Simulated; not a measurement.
# C2H6F2O2Si: molecular dynamics (part 1 of 2)

The run: molecular dynamics of C2H6F2O2Si. Method and program: RKS revPBE/STO-3G.

One setting was made poor on purpose. It belongs to a series of runs on one base structure; here: dynamics from the start. Figures and captions count atoms from 1; the log counts them from 0 in places.

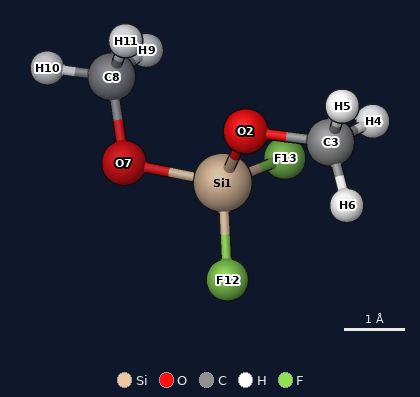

Figure 1. The starting structure (ball-and-stick view, seen at a tilt; atoms are numbered from 1 in the order of the input).

### Input
```yaml
crystal:
  periodic: [false, false, false]
  atoms:
    - { symbol: Si, position_ang: [-0.02937, 0.040354, -0.049587] }
    - { symbol: O, position_ang: [0.298473, -0.288237, 1.631662] }
    - { symbol: C, position_ang: [-0.965063, -0.450642, 2.379053] }
    - { symbol: H, position_ang: [-1.615526, -1.282441, 1.997071] }
    - { symbol: H, position_ang: [-0.692359, -0.699199, 3.432845] }
    - { symbol: H, position_ang: [-1.595513, 0.478433, 2.41005] }
    - { symbol: O, position_ang: [1.490823, 0.131129, -0.883169] }
    - { symbol: C, position_ang: [2.241089, -1.132259, -0.729138] }
    - { symbol: H, position_ang: [1.725492, -2.021362, -1.181852] }
    - { symbol: H, position_ang: [3.210637, -1.001356, -1.267425] }
    - { symbol: H, position_ang: [2.480095, -1.389389, 0.336731] }
    - { symbol: F, position_ang: [-0.735053, 1.512223, -0.277932] }
    - { symbol: F, position_ang: [-1.041225, -1.104554, -0.681609] }
basis:
  gaussian: { orbitals: STO-3G }
hamiltonian:
  xc: revpbe
md:
  timestep: 4.0
  n_steps: 40
  ensemble: nvt_langevin
  temperature: 1000.0
  initial_velocities: maxwell_boltzmann
  seed: 243914
  friction: 0.01
```

Machine: 1 thread of AMD EPYC (Zen 5), 32 GiB of memory available, shared host.

Command:
```bash
dft run input.yaml --threads 1 --pin off --max-ram 2048MiB --backend cpu --events-out ev --progress --plain --runs-dir out
```

### What the program printed
```
Engine: dft, x86_64-unknown-linux-gnu
Functional definition: revPBE
  parameter kappa = 1.245
  parameter beta = 0.06672455060314922
  exchange = pbe_x(kappa = kappa, mu = beta*pi^2/3)
  correlation = pbe_c(beta = beta)
671 factors; integrals over basis functions are off by at most 9.2e-6 eV
mean field evaluation 1: about -19317.9656 eV, gradient 3.3e1 eV
mean field evaluation 2: about -19314.0759 eV, gradient 5.0e1 eV
mean field evaluation 4: about -19321.7936 eV, gradient 2.5e0 eV
mean field evaluation 8: about -19321.6922 eV, gradient 1.4e-1 eV
mean field evaluation 16: about -19321.6922 eV, gradient 1.0e-5 eV
mean field -19321.69224593 eV, -710.0590933246 hartree, gradient 1.0e-5 eV, S^2 0.000000; 0 other end points of the search recorded, 0 dependent functions left out
the calculation of the forces begins
reference -19321.69227665 eV, -710.0590944533 hartree; 33, 33 occupied and 12, 12 virtual orbitals, 671 factors
md step     0: t =     0.00 fs  T =   923.1 K  F+E_penalty+E_count = -19321.69224593 eV  E_kin = 1.551120 eV  (26 SCF iters)
these checks for a lower state are left out or cut short: starts, cluster_reference, orbital_swaps, neighbouring_geometries, increment
671 factors; integrals over basis functions are off by at most 1.3e-5 eV
mean field -19320.15073659 eV, -710.0024439010 hartree, gradient 2.3e-5 eV, S^2 0.000000; 0 other end points of the search recorded, 0 dependent functions left out
[... from here on the field's lines of each further geometry are left out, up to the last ...]
md step     1: t =     4.00 fs  T =  1196.4 K  F+E_penalty+E_count = -19320.15073659 eV  E_kin = 2.010354 eV  (27 SCF iters)
md step     2: t =     8.00 fs  T =  7654.1 K  F+E_penalty+E_count = -19309.98017051 eV  E_kin = 12.861774 eV  (37 SCF iters)
md step     3: t =    12.00 fs  T = 34363.9 K  F+E_penalty+E_count = -19300.56230769 eV  E_kin = 57.744390 eV  (58 SCF iters)
md step     4: t =    16.00 fs  T = 716563.4 K  F+E_penalty+E_count = -19252.62448989 eV  E_kin = 1204.098873 eV  (163 SCF iters)
md step     5: t =    20.00 fs  T = 2717180.0 K  F+E_penalty+E_count = -19186.10876801 eV  E_kin = 4565.894926 eV  (7287 SCF iters)
WARN: mean field -19272.62422092 eV, -708.2558766648 hartree, gradient 9.1e-6 eV, S^2 0.000000; 0 other end points of the search recorded, 0 dependent functions left out; starts or descents were cut at the limit of passes or no minimum was shown, so a lower state may exist
md step     6: t =    24.00 fs  T = 3497809.2 K  F+E_penalty+E_count = -19272.62422092 eV  E_kin = 5877.648643 eV  (6440 SCF iters)
md step     7: t =    28.00 fs  T = 3226742.1 K  F+E_penalty+E_count = -19269.43652825 eV  E_kin = 5422.152768 eV  (3681 SCF iters)
md step     8: t =    32.00 fs  T = 2985807.7 K  F+E_penalty+E_count = -19267.87333517 eV  E_kin = 5017.291560 eV  (1507 SCF iters)
md step     9: t =    36.00 fs  T = 2759341.5 K  F+E_penalty+E_count = -19267.42591222 eV  E_kin = 4636.742245 eV  (735 SCF iters)
md step    10: t =    40.00 fs  T = 2550405.5 K  F+E_penalty+E_count = -19267.12460269 eV  E_kin = 4285.650276 eV  (648 SCF iters)
md step    11: t =    44.00 fs  T = 2356465.9 K  F+E_penalty+E_count = -19266.35199630 eV  E_kin = 3959.758057 eV  (579 SCF iters)
WARN: mean field -19265.71836933 eV, -708.0020913000 hartree, gradient 3.1e-6 eV, S^2 0.000000; 0 other end points of the search recorded, 0 dependent functions left out; starts or descents were cut at the limit of passes or no minimum was shown, so a lower state may exist
md step    12: t =    48.00 fs  T = 2172394.4 K  F+E_penalty+E_count = -19265.71836933 eV  E_kin = 3650.448151 eV  (906 SCF iters)
WARN: mean field -19265.44092333 eV, -707.9918953475 hartree, gradient 5.9e-6 eV, S^2 0.000000; 0 other end points of the search recorded, 0 dependent functions left out; starts or descents were cut at the limit of passes or no minimum was shown, so a lower state may exist
md step    13: t =    52.00 fs  T = 2001722.2 K  F+E_penalty+E_count = -19265.44092333 eV  E_kin = 3363.653859 eV  (673 SCF iters)
md step    14: t =    56.00 fs  T = 1852898.3 K  F+E_penalty+E_count = -19265.46030165 eV  E_kin = 3113.573256 eV  (1698 SCF iters)
md step    15: t =    60.00 fs  T = 1715443.9 K  F+E_penalty+E_count = -19265.91188612 eV  E_kin = 2882.597590 eV  (8164 SCF iters)
md step    16: t =    64.00 fs  T = 1582074.8 K  F+E_penalty+E_count = -19266.61106116 eV  E_kin = 2658.486898 eV  (1232 SCF iters)
md step    17: t =    68.00 fs  T = 1468702.9 K  F+E_penalty+E_count = -19267.80744429 eV  E_kin = 2467.978892 eV  (1817 SCF iters)
md step    18: t =    72.00 fs  T = 1358672.4 K  F+E_penalty+E_count = -19269.68034229 eV  E_kin = 2283.085869 eV  (317 SCF iters)
md step    19: t =    76.00 fs  T = 1248760.4 K  F+E_penalty+E_count = -19269.51383815 eV  E_kin = 2098.391901 eV  (320 SCF iters)
md step    20: t =    80.00 fs  T = 1152216.8 K  F+E_penalty+E_count = -19268.04798015 eV  E_kin = 1936.162010 eV  (333 SCF iters)
md step    21: t =    84.00 fs  T = 1061789.9 K  F+E_penalty+E_count = -19267.41982084 eV  E_kin = 1784.210518 eV  (454 SCF iters)
md step    22: t =    88.00 fs  T = 981753.9 K  F+E_penalty+E_count = -19267.97844275 eV  E_kin = 1649.719563 eV  (323 SCF iters)
md step    23: t =    92.00 fs  T = 907276.2 K  F+E_penalty+E_count = -19269.68033427 eV  E_kin = 1524.568767 eV  (310 SCF iters)
md step    24: t =    96.00 fs  T = 837513.3 K  F+E_penalty+E_count = -19270.47228505 eV  E_kin = 1407.340522 eV  (314 SCF iters)
md step    25: t =   100.00 fs  T = 768633.6 K  F+E_penalty+E_count = -19268.73850945 eV  E_kin = 1291.596478 eV  (320 SCF iters)
md step    26: t =   104.00 fs  T = 713021.5 K  F+E_penalty+E_count = -19268.31215790 eV  E_kin = 1198.147025 eV  (304 SCF iters)
md step    27: t =   108.00 fs  T = 658519.7 K  F+E_penalty+E_count = -19270.10900233 eV  E_kin = 1106.563361 eV  (437 SCF iters)
md step    28: t =   112.00 fs  T = 611134.4 K  F+E_penalty+E_count = -19270.41376316 eV  E_kin = 1026.937978 eV  (332 SCF iters)
md step    29: t =   116.00 fs  T = 572332.3 K  F+E_penalty+E_count = -19265.79995612 eV  E_kin = 961.735776 eV  (462 SCF iters)
md step    30: t =   120.00 fs  T = 529366.2 K  F+E_penalty+E_count = -19264.35705950 eV  E_kin = 889.536357 eV  (411 SCF iters)
WARN: mean field -19264.23027671 eV, -707.9474049048 hartree, gradient 6.7e-6 eV, S^2 0.000000; 0 other end points of the search recorded, 0 dependent functions left out; starts or descents were cut at the limit of passes or no minimum was shown, so a lower state may exist
md step    31: t =   124.00 fs  T = 491657.2 K  F+E_penalty+E_count = -19264.23027671 eV  E_kin = 826.170963 eV  (606 SCF iters)
md step    32: t =   128.00 fs  T = 452922.5 K  F+E_penalty+E_count = -19264.38162577 eV  E_kin = 761.081863 eV  (714 SCF iters)
md step    33: t =   132.00 fs  T = 418261.2 K  F+E_penalty+E_count = -19264.36771059 eV  E_kin = 702.837785 eV  (412 SCF iters)
md step    34: t =   136.00 fs  T = 383876.2 K  F+E_penalty+E_count = -19264.27069337 eV  E_kin = 645.057957 eV  (306 SCF iters)
md step    35: t =   140.00 fs  T = 351747.0 K  F+E_penalty+E_count = -19264.16547705 eV  E_kin = 591.068585 eV  (174 SCF iters)
md step    36: t =   144.00 fs  T = 325204.9 K  F+E_penalty+E_count = -19264.11496453 eV  E_kin = 546.467724 eV  (311 SCF iters)
md step    37: t =   148.00 fs  T = 301514.1 K  F+E_penalty+E_count = -19264.32165505 eV  E_kin = 506.658267 eV  (322 SCF iters)
md step    38: t =   152.00 fs  T = 277953.2 K  F+E_penalty+E_count = -19264.65779617 eV  E_kin = 467.066939 eV  (422 SCF iters)
md step    39: t =   156.00 fs  T = 257383.0 K  F+E_penalty+E_count = -19264.63801026 eV  E_kin = 432.501208 eV  (312 SCF iters)
the calculation of the forces begins
reference -19264.27675798 eV, -707.9491130599 hartree; 33, 33 occupied and 12, 12 virtual orbitals, 572 factors
572 factors; integrals over basis functions are off by at most 2.3e-5 eV
mean field evaluation 3712: about -18422.7046 eV, gradient 1.9e2 eV
mean field evaluation 3744: about -19253.2082 eV, gradient 3.8e1 eV
mean field evaluation 3776: about -19263.7667 eV, gradient 1.5e1 eV
mean field evaluation 3808: about -19264.2742 eV, gradient 6.9e-1 eV
mean field evaluation 3840: about -19264.2671 eV, gradient 1.5e0 eV
mean field evaluation 3872: about -19236.4224 eV, gradient 9.7e1 eV
mean field evaluation 3904: about -19264.2767 eV, gradient 4.8e-4 eV
mean field evaluation 3936: about -19264.2764 eV, gradient 1.7e-1 eV
mean field -19264.27667640 eV, -707.9491100620 hartree, gradient 2.9e-6 eV, S^2 0.000000; 11 other end points of the search recorded, 0 dependent functions left out
the calculation of the forces begins
reference -19264.27675798 eV, -707.9491130599 hartree; 33, 33 occupied and 12, 12 virtual orbitals, 572 factors
md step    40: t =   160.00 fs  T = 236169.1 K  F+E_penalty+E_count = -19264.27667640 eV  E_kin = 396.853770 eV  (1915 SCF iters)
```

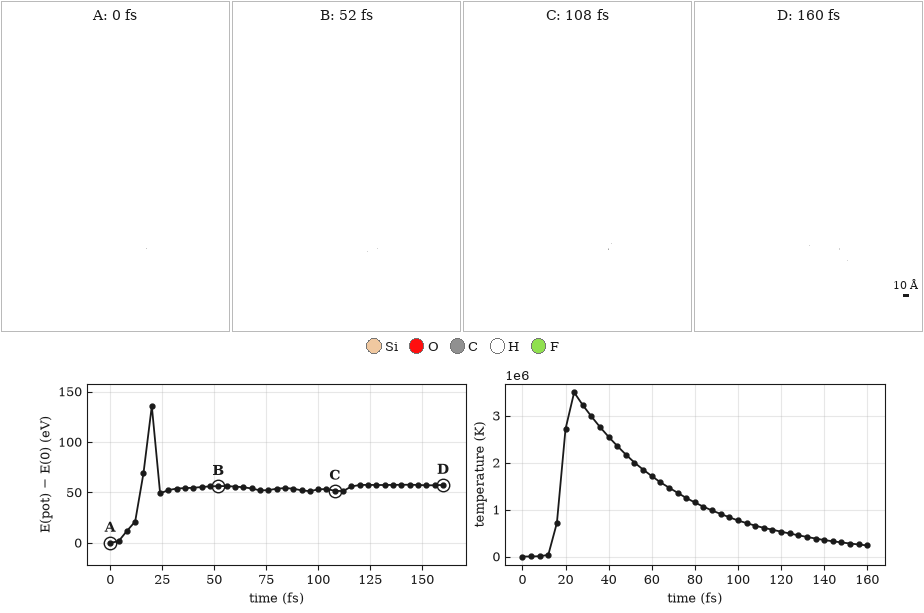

Figure 2. Frames of the molecular dynamics (ball-and-stick, seen at a tilt) above the curves, on which the letters mark them. The trajectory kept here has 41 frames over 160 fs. The temperature starts at 923 K, ranges from 923 to 3497809 K and averages 585250 K over the second half. The potential energy ends 57.416 eV above its first value. After an unweighted best fit of the last frame on the first, the root-mean-square displacement is 205.77 Å, and H10 has moved furthest (644.77 Å).

```
Total energy: -19264.27675798 eV, -707.9491130599 hartree
Atom 0 at     2.068719     0.414120     0.915776 Å, force     7.090367    -1.330471    -3.497497 eV/Å
Atom 1 at     3.169752     0.128003     2.085602 Å, force     0.273387    -0.431668     0.411738 eV/Å
Atom 2 at     1.633971    -6.159773   -14.319357 Å, force     0.000155    -0.000239    -0.000352 eV/Å
Atom 3 at   -54.184106   -20.488641   -18.820386 Å, force     0.000020     0.000006    -0.000008 eV/Å
Atom 4 at    30.726109    55.898826   285.905856 Å, force     0.000000     0.000000    -0.000000 eV/Å
Atom 5 at   -36.848468    58.502116    13.178626 Å, force     0.000009    -0.000004    -0.000007 eV/Å
Atom 6 at     2.690581     1.005198    -0.557514 Å, force    -0.789326    -0.625986     0.985387 eV/Å
Atom 7 at    33.986376    23.935353   -62.099311 Å, force     0.000008     0.000007    -0.000014 eV/Å
Atom 8 at     4.908729   -16.541526   -25.908217 Å, force    -0.000055     0.000220     0.000216 eV/Å
Atom 9 at   694.024053    -1.820620   -47.956751 Å, force    -0.000000    -0.000000     0.000000 eV/Å
Atom 10 at    17.340615    -8.500834    20.321811 Å, force    -0.000021     0.000005    -0.000045 eV/Å
Atom 11 at     0.748870     0.942133     1.400500 Å, force    -6.574548     2.388129     2.100581 eV/Å
Atom 12 at   -62.993527   -20.312549    35.180256 Å, force     0.000005     0.000001     0.000001 eV/Å
Dipole moment:   -17.904460     0.489511   -19.109466 e Å
```

### Trajectory as extended XYZ (Å, eV, eV/Å), 16 of the 41 frames kept, from step=0 to step=40
```
13
Properties=species:S:1:pos:R:3:forces:R:3 step=0 time_fs=0.0 energy=-19321.69225 temperature=923.1
Si   -0.0294    0.0404   -0.0496    0.0019   0.0059   0.0038
O     0.2985   -0.2882    1.6317    0.0038  -0.0035  -0.0031
C    -0.9651   -0.4506    2.3791   -0.0041   0.0024   0.0001
H    -1.6155   -1.2824    1.9971   -0.0011   0.0010   0.0020
H    -0.6924   -0.6992    3.4328   -0.0001  -0.0018  -0.0007
H    -1.5955    0.4784    2.4100    0.0015  -0.0006  -0.0010
O     1.4908    0.1311   -0.8832   -0.0012   0.0038  -0.0005
C     2.2411   -1.1323   -0.7291    0.0083  -0.0046   0.0052
H     1.7255   -2.0214   -1.1819    0.0032   0.0007  -0.0009
H     3.2106   -1.0014   -1.2674   -0.0052  -0.0032   0.0012
H     2.4801   -1.3894    0.3367   -0.0016   0.0018  -0.0058
F    -0.7351    1.5122   -0.2779   -0.0044  -0.0014  -0.0011
F    -1.0412   -1.1046   -0.6816   -0.0009  -0.0003   0.0009
13
Properties=species:S:1:pos:R:3:forces:R:3 step=3 time_fs=12.0 energy=-19300.56231 temperature=34363.9
Si   -0.0459   -0.0035   -0.0837    0.7128  -2.2732   0.4211
O     0.4266   -0.3123    1.6578    0.1013  -0.0460  -1.5014
C    -0.7501   -0.5290    2.2418   17.7716   8.1609  12.7720
H    -1.4887   -0.8620    1.9915  -18.3669  -8.7584  -7.0004
H    -0.4733   -0.9217    4.3757   -0.4605   0.5057  -3.6397
H    -3.0766    3.4119    3.1099    0.0270  -0.0457  -0.0221
O     1.4592    0.1328   -0.8339    1.9041  -1.2235  -1.0013
C     2.2111   -1.0933   -0.9446    6.5684   9.9366   2.5710
H     1.7487   -1.9104   -1.0505   -4.7428  -8.7591  -1.3354
H     3.2297   -0.8845   -1.4474   -1.5531  -0.6150   0.6400
H     3.1337   -1.6795    1.4215   -0.7866   0.4708  -1.8971
F    -0.6445    1.4265   -0.2067   -1.2721   3.1413  -0.0594
F    -1.1926   -1.0153   -0.6676    0.0966  -0.4945   0.0526
13
Properties=species:S:1:pos:R:3:forces:R:3 step=5 time_fs=20.0 energy=-19186.10877 temperature=2717180.0
Si   -0.0302   -0.0824   -0.0904   35.4210  26.7466  21.3038
O     0.6281   -0.2740    1.5409   -2.9071  -2.1947   7.3787
C    -0.1767   -0.8457    2.6381   -6.2637 -16.8757 -106.3674
H    -6.3120   -2.6925   -0.0937    0.0167   0.0079  -0.0035
H    -0.1385   -0.7423    3.2190    8.8810  18.9043 101.6951
H    -6.3327    8.9612    4.1664    0.0006  -0.0011  -0.0007
O     1.4913    0.0991   -0.8376   -0.7031  -0.1354   0.6919
C    -0.7376   -0.8108   -0.9890  371.7107  94.4409 -254.5222
H     0.8140   -3.4772   -0.7835   -0.4029   0.6286  -0.0957
H    38.1411   -1.1337   -3.7437    0.0000   0.0000   0.0000
H     4.0543   -2.2445    3.3600   -0.0223   0.0055  -0.0017
F    -0.6368    1.4471   -0.1859   -1.5773   0.9640   0.8064
F    -1.2874   -0.9690   -0.6534  -404.1538 -122.4910 229.1154
```

Cost: the revPBE/STO-3G dynamics run behind this (13 atoms in its input) needed 19 min (wall time) on one thread of AMD EPYC 9R45 (Zen 5). The machine was shared, and the program was a development build.
